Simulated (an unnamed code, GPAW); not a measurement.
# Sc2CO2 MXene under honeycomb ZnO, AB in an electric field, part 3 of 3

How does Sc2CO2 MXene under honeycomb ZnO, AB screen a perpendicular field?

GPAW 26.7.0 and the unnamed code; unnamed-code plane waves; layer without images along its normal, relaxation of atoms and in-plane cell, with D3(BJ) dispersion (the session's first sound run).

So far, dipole along the normal (e·Å): step 3 (plane waves, PBE) 0.00317; step 4 (field on) -0.0821; step 5 (In a field) -0.0392.

## (8) Field on

Level of this step: GPAW, PAW setups; slab in vacuum (GPAW).

Input file run.py:

```python
import json
import numpy as np
from ase import Atoms
from gpaw import GPAW, PW
from gpaw.external import ConstantElectricField

slab = Atoms(
    ['O', 'Sc', 'C', 'Sc', 'O', 'O', 'Zn'],
    positions=[
        [0.00000, 1.85665, 9.00000],
        [1.60791, 0.92833, 9.75563],
        [0.00000, 0.00000, 11.43815],
        [0.00000, 1.85665, 13.00221],
        [1.60791, 0.92833, 13.87741],
        [0.00000, 0.00000, 16.41716],
        [1.60791, 0.92833, 16.14184]],
    cell=[[3.21581, 0.0, -0.0], [-1.60791, 2.78498, -0.0], [-0.0, -0.0, 25.4172]],
    pbc=[True, True, False])

slab.calc = GPAW(mode=PW(500), xc='PBE', kpts={'size': (12, 12, 1), 'gamma': True},
                 occupations={'name': 'fermi-dirac', 'width': 0.05}, nbands='140%',
                 convergence={'density': 1e-05}, maxiter=200,
                 poissonsolver={'dipolelayer': 'xy'},
                 external=ConstantElectricField(0.1, [0, 0, 1]),
                 symmetry={'tolerance': 1e-3}, txt='slab.txt')
result = {}
energy = slab.get_potential_energy()
fermi = slab.calc.get_fermi_level()
v = slab.calc.get_electrostatic_potential().mean((0, 1)) - fermi
n = slab.calc.get_pseudo_density().mean((0, 1))
L = slab.cell[2, 2]
z = np.arange(len(v)) * L / len(v)
low, high = slab.positions[:, 2].min(), slab.positions[:, 2].max()
below, above = np.interp([low - 6.8, high + 6.8], z, v)
slopes = [np.interp(x, z, np.gradient(v, z)) for x in (low - 6.8, high + 6.8)]
eps = np.array([[slab.calc.get_eigenvalues(k, s) for k in range(len(slab.calc.get_ibz_k_points()))]
                for s in range(slab.calc.get_number_of_spins())]) - fermi
top, bottom = eps[eps < 0].max(), eps[eps > 0].min()
dipole = slab.get_dipole_moment()[2]
print(f'energy {energy:.4f} eV, Fermi level {fermi:.4f} eV, dipole {dipole:.5f} e A')
print(f'potential 6.8 A off the faces, from the Fermi level: lower {below:.4f} eV, upper {above:.4f} eV')
print(f'slope of the potential there: lower {slopes[0]:.5f}, upper {slopes[1]:.5f} eV/A')
print(f'nearest levels on the mesh: {top:.4f} and {bottom:.4f} eV')
print('magnetic moment', round(slab.get_magnetic_moment(), 3))
result.update(energy=energy, fermi=fermi, dipole=dipole, below=below, above=above, slopes=slopes, edges=[top, bottom],
              z=z.tolist(), v=v.tolist(), n=n.tolist(), positions=slab.positions.tolist(),
              forces=slab.get_forces(apply_constraint=False).tolist(), moments=slab.get_magnetic_moments().tolist())
json.dump(result, open('result.json', 'w'))
```

Launch:

```console
OMP_NUM_THREADS=1 OPENBLAS_NUM_THREADS=1 python run.py
```

What it wrote:

```text
energy -45.5046 eV, Fermi level -2.1706 eV, dipole 0.04641 e A
potential 6.8 A off the faces, from the Fermi level: lower 7.0084 eV, upper 6.0712 eV
slope of the potential there: lower -0.00097, upper 0.00067 eV/A
nearest levels on the mesh: -0.0356 and 0.0406 eV
magnetic moment 0.0
```

The electrostatic potential energy of an electron (without an applied field's), less the Fermi level, planar mean oscillates, so the rows of the table below give means over windows of 1 Å about each position, cut where the curve ends. Its maxima inside the range that stand out by 2 % of the span (Å: eV): 10.8: -0.0502, 12.0: -1.26, 13.6: -9.90, 14.8: 3.89. Its minima: 9.7: -14.1, 11.5: -7.88, 13.0: -14.6, 13.8: -11.0, 16.4: -17.6.

The electrostatic potential energy of an electron (without an applied field's), less the Fermi level, planar mean by z; means over each step:

```
z (Å)  electrostatic potential energy of an electron (without an applied field's), less the Fermi level, planar mean (eV)
    0                                                                                                                6.83
    1                                                                                                                7.01
    2                                                                                                                7.01
    3                                                                                                                7.01
    4                                                                                                                7.01
    5                                                                                                                7.01
    6                                                                                                                7.00
    7                                                                                                                6.96
    8                                                                                                                5.66
    9                                                                                                               -8.08
   10                                                                                                               -9.76
   11                                                                                                               -2.89
   12                                                                                                               -3.50
   13                                                                                                               -11.9
   14                                                                                                               -5.93
   15                                                                                                                2.79
   16                                                                                                               -10.5
   17                                                                                                               -1.04
   18                                                                                                                5.81
   19                                                                                                                6.06
   20                                                                                                                6.07
   21                                                                                                                6.07
   22                                                                                                                6.07
   23                                                                                                                6.07
   24                                                                                                                6.07
   25                                                                                                                6.13
```

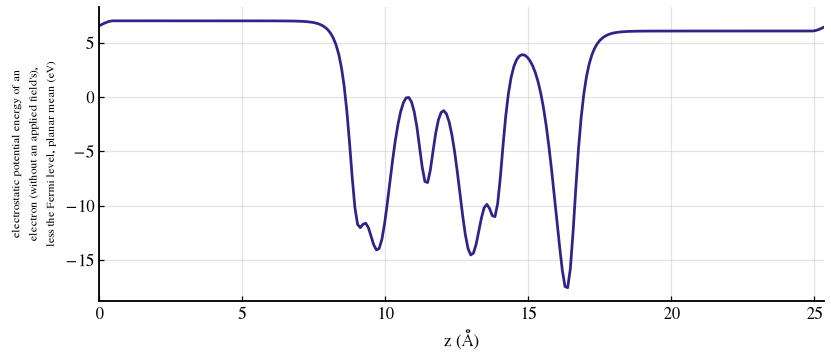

Electrostatic potential energy of an electron (without an applied field's), less the Fermi level, planar mean, plotted against z.

The dipole is now 0.0464 e Å, against 0.0032 in the run without a field.

## (9) Field on

run.py: that of step 8 with these lines changed.

```diff
@@ -23,3 +23,3 @@
                  poissonsolver={'dipolelayer': 'xy'},
-                 external=ConstantElectricField(0.1, [0, 0, 1]),
+                 external=ConstantElectricField(0.2, [0, 0, 1]),
                  symmetry={'tolerance': 1e-3}, txt='slab.txt')
```

What it wrote:

```text
energy -45.5114 eV, Fermi level -2.1611 eV, dipole 0.08928 e A
potential 6.8 A off the faces, from the Fermi level: lower 7.4277 eV, upper 5.6244 eV
slope of the potential there: lower -0.00096, upper 0.00063 eV/A
nearest levels on the mesh: -0.0376 and 0.0412 eV
magnetic moment 0.0
```

The electrostatic potential energy of an electron (without an applied field's), less the Fermi level, planar mean oscillates, so the rows of the table below give means over windows of 1 Å about each position, cut where the curve ends. Its maxima inside the range that stand out by 2 % of the span (Å: eV): 0.6: 7.43, 10.8: 0.137, 12.0: -1.19, 13.6: -9.98, 14.8: 3.69. Its minima: 9.7: -13.8, 11.5: -7.76, 13.0: -14.6, 13.8: -11.1, 16.4: -17.9.

The electrostatic potential energy of an electron (without an applied field's), less the Fermi level, planar mean by z; means over each step:

```
z (Å)  electrostatic potential energy of an electron (without an applied field's), less the Fermi level, planar mean (eV)
    0                                                                                                                7.09
    1                                                                                                                7.43
    2                                                                                                                7.43
    3                                                                                                                7.43
    4                                                                                                                7.43
    5                                                                                                                7.43
    6                                                                                                                7.42
    7                                                                                                                7.37
    8                                                                                                                6.06
    9                                                                                                               -7.74
   10                                                                                                               -9.51
   11                                                                                                               -2.72
   12                                                                                                               -3.42
   13                                                                                                               -11.9
   14                                                                                                               -6.05
   15                                                                                                                2.57
   16                                                                                                               -10.8
   17                                                                                                               -1.45
   18                                                                                                                5.37
   19                                                                                                                5.61
   20                                                                                                                5.62
   21                                                                                                                5.62
   22                                                                                                                5.62
   23                                                                                                                5.62
   24                                                                                                                5.62
   25                                                                                                                5.74
```

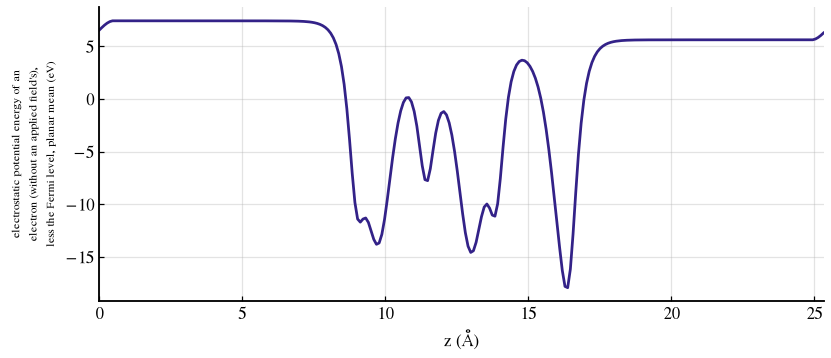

Electrostatic potential energy of an electron (without an applied field's), less the Fermi level, planar mean against z.

The dipole is now 0.0893 e Å, against 0.0032 in the run without a field.

## (10) Field on

run.py: that of step 9 with these lines changed.

```diff
@@ -23,3 +23,3 @@
                  poissonsolver={'dipolelayer': 'xy'},
-                 external=ConstantElectricField(0.2, [0, 0, 1]),
+                 external=ConstantElectricField(0.3, [0, 0, 1]),
                  symmetry={'tolerance': 1e-3}, txt='slab.txt')
```

What it wrote:

```text
energy -45.5225 eV, Fermi level -2.1523 eV, dipole 0.13210 e A
potential 6.8 A off the faces, from the Fermi level: lower 7.8477 eV, upper 5.1793 eV
slope of the potential there: lower -0.00096, upper 0.00063 eV/A
nearest levels on the mesh: -0.0398 and 0.0420 eV
magnetic moment 0.0
```

The dipole is now 0.132 e Å, against 0.0032 in the run without a field.

## (11) The series

The members are put on one axis.

This step: induced dipole against applied field (GPAW 26.7.0).

The dipole along the normal by field:

```
field (V/Å)  dipole along the normal (e·Å)
     -0.200                        -0.0821
     -0.100                        -0.0392
     -0.050                        -0.0178
      0.000                        0.00317
      0.050                         0.0251
      0.100                         0.0464
      0.200                         0.0893
      0.300                          0.132
```

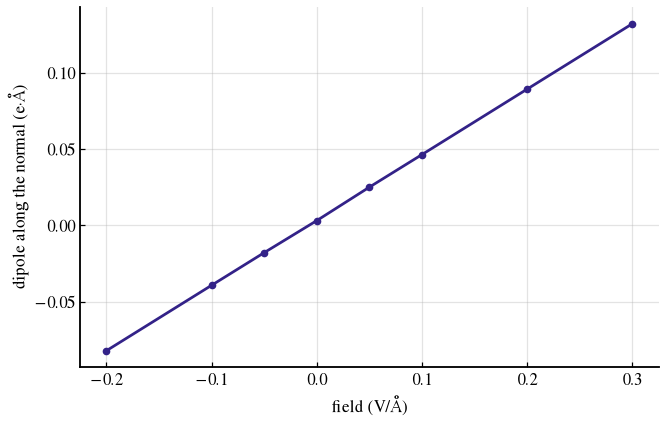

Dipole along the normal, plotted against field.

## (12) A changed run

One more run, with changed settings.

This step: GPAW, PAW setups; slab in vacuum (GPAW 26.7.0).

run.py: that of step 10 with these lines changed.

```diff
@@ -4,3 +4,2 @@
 from gpaw import GPAW, PW
-from gpaw.external import ConstantElectricField
 
@@ -19,7 +18,6 @@
 
-slab.calc = GPAW(mode=PW(500), xc='PBE', kpts={'size': (12, 12, 1), 'gamma': True},
+slab.calc = GPAW(mode=PW(500), xc='pbe96', kpts={'size': (12, 12, 1), 'gamma': True},
                  occupations={'name': 'fermi-dirac', 'width': 0.05}, nbands='140%',
-                 convergence={'density': 1e-05}, maxiter=200,
+                 convergence={'density': 1e-05}, maxiter=100,
                  poissonsolver={'dipolelayer': 'xy'},
-                 external=ConstantElectricField(0.3, [0, 0, 1]),
                  symmetry={'tolerance': 1e-3}, txt='slab.txt')
```

What it wrote:

```text
NameError: Unknown functional: pbe96.
```

The program refused the input before any cycle.

The program's message: “NameError: Unknown functional: pbe96.”

The change that led to it: xc = "pbe96".

## (13) Summary of results

```yaml
work_function_upper_and_lower_face: 6.517 and 6.589 eV
dipole_along_the_normal: 0.00317 e Å
induced_dipole_per_field: 0.428 e Å per V/Å
out_of_plane_polarisability_per_area_alpha_eps_0_a: 8.65 Å
```

The field induces 0.428 e Å per V/Å, a polarisable thickness α/(ε0 A) of 8.65 Å beside 7.42 Å between the outermost nuclei. A perfect conductor would give the distance between its two image planes; a dielectric of thickness t gives t(1 - 1/ε). The two faces differ by 0.072 eV, the step that the slab's dipole makes (e p/(ε0 A) gives 0.064 eV), so the dipole layer is needed. The induced dipole is linear in the field over this range. The layers' spacing was relaxed with a D3(BJ) dispersion term, which the later single points do not need. The two layers were forced onto one 1×1 cell, so each is strained from its own lattice constant, in some pairs by much; the numbers describe this forced stack. The layer's cell and atoms come from the relaxation; spin-orbit coupling and temperature are left out.

[Logs are printed without paths, hosts, clocks, repeated set-up lines and the standing remarks that a program may print on its own settings, such as how far it seeks lower states.]

[Hosts, paths, dates, database ids (printed as entryN), source tags and the programs' standing remarks are cut or masked in the printed files.]
